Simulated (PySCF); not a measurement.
# C3H10BP: the cost of one run

The runs use PySCF 2.14.0, with density-fitted response routines of our own; the level of theory stands in each step. All values are computed, except where a source is named. Atoms are numbered from 0 throughout.

### Step 1. The starting structure

15 atoms, charge 0, multiplicity 1; geometry from: GFN2-xTB. The atoms were then displaced at random by about 0.01 Å, so the start is not that level's minimum.

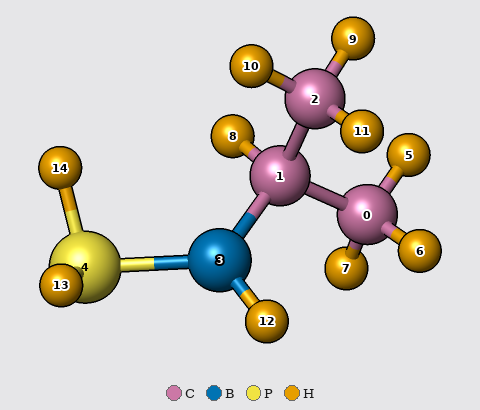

The starting geometry (carbon pink, boron blue, phosphorus yellow, hydrogen amber), atoms numbered.

### Step 2. Optimising the geometry at PBE0-D3(BJ)/def2-SVP

Job settings and geometry (Å):

```
{"job": {"xc": "PBE0", "basis": "def2-SVP", "d3": "d3bj", "grid": 1, "shake": 0.01, "kind": "geom"}, "charge": 0, "multiplicity": 1}
C     -1.616750    -0.334340    -0.755100
C     -0.357630    -0.297880     0.073510
C     -0.533740     0.700830     1.228990
B      0.962690     0.127510    -0.766240
P      2.504170    -0.859480    -0.632970
H     -2.496210    -0.572140    -0.143200
H     -1.812290     0.669320    -1.192910
H     -1.543050    -1.026400    -1.573200
H     -0.236520    -1.283940     0.541600
H     -1.380630     0.435590     1.853740
H      0.358930     0.699710     1.885190
H     -0.652460     1.711780     0.860850
H      0.836030     1.007910    -1.552040
H      3.434550     0.154810    -0.563610
H      2.517580    -1.150650     0.728160
```

Launch:

```sh
$ OMP_NUM_THREADS=1 python probes_run.py task.json out
```

The driver reads the jobs from task.json and runs them one after another.

Q: Estimate the wall time and peak memory of this first job on 1 thread of Arm Neoverse V1, shared host.

About 31 s, with a peak of 0.52 GiB.
